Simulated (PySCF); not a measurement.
# singlet [C2F3]− at 6 levels

Wanted: a comparison of 6 runs (HF/3-21G, B3LYP/6-31G*, B2PLYP/aug-cc-pVDZ, M06-L/aug-cc-pVDZ, wB97M-V/aug-cc-pVDZ, wB97X/aug-cc-pVDZ) of singlet [C2F3]−. Input form: a Python script.

The calculation is run with PySCF 2.14.0.

3 further runs of the same task are left out: 3 set aside as unsound or not needed.

### 1 The structure to begin with

The species is [C2F3]− (5 atoms), meant as a singlet with charge -1. As SMILES of the parent species, `F[C]=C(F)F`. The coordinates come from a PBE0-D4/def2-TZVP relaxation. That shape belongs to the parent species and isn't relaxed for this state.

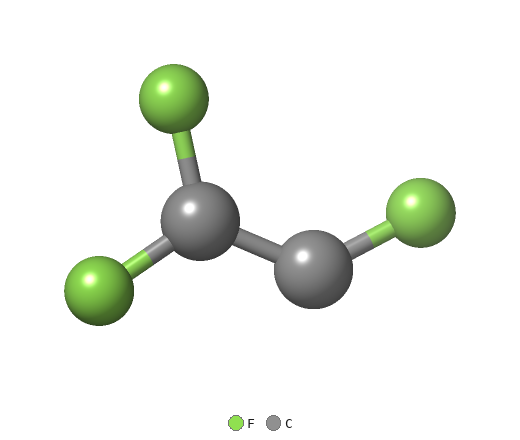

Viewed from a chosen angle; fluorine green, carbon grey.

### 2 The energy at HF/3-21G (run 1)

The input, calc.py:

```python
from pyscf import gto, scf

system = gto.M(
    atom='''
F      1.091733    -1.952975     2.855527
C      0.957978     0.073397     1.484796
C     -0.239050     0.468388    -0.648554
F     -1.603659    -1.229210    -1.853198
F     -0.207001     2.640401    -1.838552
''',
    unit='bohr',
    verbose=4,
    charge=-1,
    basis='3-21g',
    max_memory=1860,
)

myscf = scf.RHF(system)
myscf.conv_tol = 1e-10
myscf.kernel()
if not myscf.converged:
    myscf = myscf.newton().run(myscf.mo_coeff, myscf.mo_occ)

energy = myscf.e_tot
print('E = %.10f Eh' % energy)
```

Started as:

```console
OMP_NUM_THREADS=1 python calc.py
```

The log of the run:

```text
PySCF version 2.14.0

[... 61 lines left out ...]
converged SCF energy = -371.874168461764
E = -371.8741684618 Eh
```

Run time: 1.8 s. Hardware: 1 thread of Intel Xeon at 2.50GHz (Skylake/Cascade Lake), shared host; peak memory 0.1 GiB.

### 3 A single-point energy at B3LYP/6-31G(d) (spherical functions) (run 2)

The input, input.py:

```python
from pyscf import gto, dft

mol = gto.Mole()
mol.atom = '''
F    0.577720  -1.033470   1.511080
C    0.506940   0.038840   0.785720
C   -0.126500   0.247860  -0.343200
F   -0.848620  -0.650470  -0.980670
F   -0.109540   1.397240  -0.972920
'''
mol.basis = '6-31g*'
mol.charge = -1
mol.max_memory = 1860
mol.verbose = 4
mol.build()

calc0 = dft.RKS(mol)
calc0.xc = 'b3lyp'
calc0.conv_tol = 1e-10
calc0.grids.level = 5
calc0.kernel()
if not calc0.converged:
    calc0 = calc0.newton().run(calc0.mo_coeff, calc0.mo_occ)

energy = calc0.e_tot
print('Final energy', energy)
```

Started as:

```console
OMP_NUM_THREADS=1 python input.py
```

The log of the run:

```text
PySCF version 2.14.0

[... 75 lines left out ...]
converged SCF energy = -375.586823449421
Final energy -375.58682344942065
```

Run time: 30 s. Hardware: 1 thread of Intel Xeon at 2.50GHz (Skylake/Cascade Lake), shared host; peak memory 0.36 GiB.

### 4 The energy at B2PLYP/aug-cc-pVDZ (run 3)

The input, start.xyz:

```xyz
5
C2F3
F      0.577720    -1.033470     1.511080
C      0.506940     0.038840     0.785720
C     -0.126500     0.247860    -0.343200
F     -0.848620    -0.650470    -0.980670
F     -0.109540     1.397240    -0.972920
```

The input, calc.py:

```python
from pyscf import gto, dft, mp

molecule = gto.M(
    atom='start.xyz',
    verbose=4,
    charge=-1,
    max_memory=1860,
    basis='aug-cc-pvdz',
)

mf = dft.RKS(molecule)
mf.xc = '0.53*HF + 0.47*B88, 0.73*LYP'
mf.grids.level = 5
mf.conv_tol = 1e-10
mf.kernel()
if not mf.converged:
    mf = mf.newton().run(mf.mo_coeff, mf.mo_occ)

pt = mp.MP2(mf, frozen=5).run()
e_tot = mf.e_tot + 0.27 * pt.e_corr
print('PT2 part  %.8f' % (0.27 * pt.e_corr))
print('E(%s) = %.9f' % ('B2PLYP', e_tot))
```

Started as:

```console
OMP_NUM_THREADS=1 python calc.py
```

The log of the run:

```text
PySCF version 2.14.0

[... 79 lines left out ...]
converged SCF energy = -375.133787104679
[... 1 line left out ...]
******** <class 'pyscf.mp.mp2.RMP2'> ********
nocc = 15, nmo = 110
frozen orbitals 5
E(RMP2) = -376.188948653231  E_corr = -1.05516154855204
E(SCS-RMP2) = -376.146401532811  E_corr = -1.01261442813192
E_corr(same-spin) = -0.292591650150607
E_corr(oppo-spin) = -0.762569898401429
PT2 part  -0.28489362
E(B2PLYP) = -375.418680723
```

It took 61 s on 1 thread of Intel Xeon at 2.50GHz (Skylake/Cascade Lake), shared host; peak memory 0.61 GiB.

Runs 4 to 5 aren't shown in full; the table further down has their settings and results.

### 5 A single-point energy at wB97X/aug-cc-pVDZ (run 6)

The input, calc.py:

```python
from pyscf import gto, dft

mol = gto.M(
    atom='''
F        0.577720      -1.033470       1.511080
C        0.506940       0.038840       0.785720
C       -0.126500       0.247860      -0.343200
F       -0.848620      -0.650470      -0.980670
F       -0.109540       1.397240      -0.972920
''',
    max_memory=1860,
    verbose=4,
    basis='aug-cc-pvdz',
    charge=-1,
)

ks = dft.RKS(mol)
ks.xc = 'wb97x'
ks.grids.level = 5
ks.conv_tol = 1e-10
ks.kernel()
if not ks.converged:
    ks = ks.newton().run(ks.mo_coeff, ks.mo_occ)

etot = ks.e_tot
print('E(%s) = %.9f' % ('WB97X', etot))
```

Started as:

```console
OMP_NUM_THREADS=1 python calc.py
```

The log of the run:

```text
PySCF version 2.14.0

[... 80 lines left out ...]
converged SCF energy = -375.609068823442
E(WB97X) = -375.609068823
```

Wall time 2 min (1 thread of Intel Xeon at 2.50GHz (Skylake/Cascade Lake), shared host); peak memory 0.62 GiB.

### 6 The series

| run | level | integration grid | frozen core orbitals | energy (Eh) | HOMO energy (eV) | LUMO energy (eV) | HOMO–LUMO gap (eV) | wall time |
| --- | --- | --- | --- | --- | --- | --- | --- | --- |
| 1 | HF/3-21G | – | – | -371.874168 | -1.41 | 13.92 | 15.33 | 1.8 s |
| 2 | B3LYP/6-31G* (spherical functions) | 5 | – | -375.586823 | 2.84 | 9.57 | 6.74 | 30 s |
| 3 | B2PLYP/aug-cc-pVDZ | 5 | 5 | -375.418681 | -0.45 | 4.71 | 5.16 | 61 s |
| 4 | M06-L/aug-cc-pVDZ | 5 | – | -375.638850 | 1.97 | 4.13 | 2.16 | 2.2 min |
| 5 | wB97M-V/aug-cc-pVDZ | 5 | – | -375.609222 | -1.60 | 4.70 | 6.30 | 4.6 min |
| 6 | wB97X/aug-cc-pVDZ | 5 | – | -375.609069 | -1.67 | 5.64 | 7.31 | 2 min |

### 7 Summary of results

| quantity | value |
| --- | --- |
| run 6: total energy | -375.60907 Eh |
| run 6: HOMO energy | -1.67 eV |
| run 6: LUMO energy | 5.64 eV |
| run 6: HOMO–LUMO gap (to an unbound level, set by the basis) | 7.31 eV |

What this shows: The HOMO–LUMO gap runs from 2.16 eV (M06-L/aug-cc-pVDZ) to 15.33 eV (HF/3-21G). The two ends differ in method and basis. The empty levels of an anion lie above zero and hang on the basis. Totals of different functionals can't be ranked against each other. In runs 2, 4 the HOMO lies above zero, so the outermost electron may be held by the basis alone. All runs together took 10 min, the longest 4.6 min.
